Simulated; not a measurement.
System: W.

```
CELL_PARAMETERS angstrom
4.03662 0.00000 0.00000
0.00000 4.03662 0.00000
0.00000 0.00000 4.03662
ATOMIC_POSITIONS crystal
W 0.00000 0.00000 0.00000
W 0.50000 0.50000 0.00000
W 0.50000 0.00000 0.50000
W 0.00000 0.50000 0.50000
```

Space group Fm-3m; a generated structure, not necessarily the stable one; PAW files of the earlier set (soft_1).

Method: DFT, PBE, PAW with the program's earlier generated frozen-core files (soft_1), scalar-relativistic.

What will maps of the valence pseudo-density and electron localisation function show?

W–W (2.85 Å): ρ at the midpoint is about 0.35 e/Å³; the ELF is about 0.35 at the midpoint.

Does the calculation make it a metal, or give it a gap?

It is gapless in this calculation (a metal or semimetal).

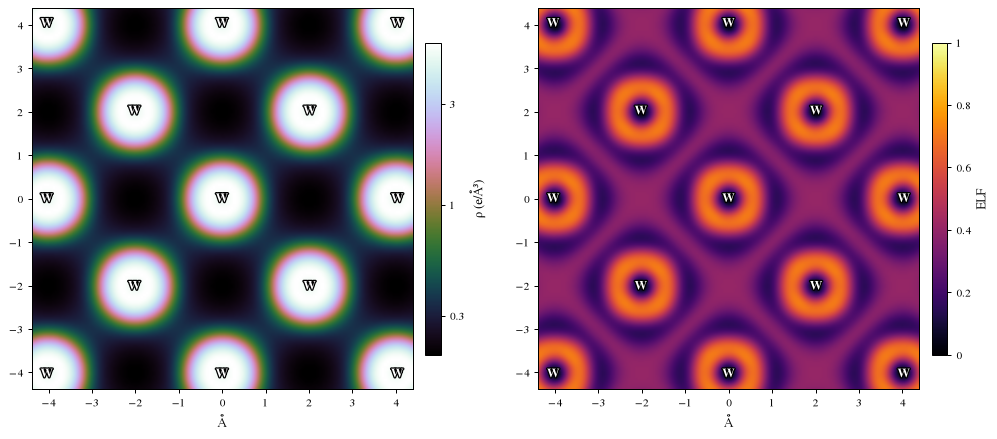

Computed valence pseudo-density and electron localisation function on the (100) plane of the conventional cell, in this order. 

Core electrons are frozen (PAW), and the valence fields are smoothed inside the atomic spheres.

The run behind this took 8.3 s on one thread of Intel Xeon Platinum 8259CL (Skylake/Cascade Lake), with a peak memory of 0.37 GiB. The command was `dft run input.yaml --threads 1 --pin off --max-ram 2048MiB --backend cpu --events-out ev --progress --plain --runs-dir out`. The host was shared, and the program was a development build.
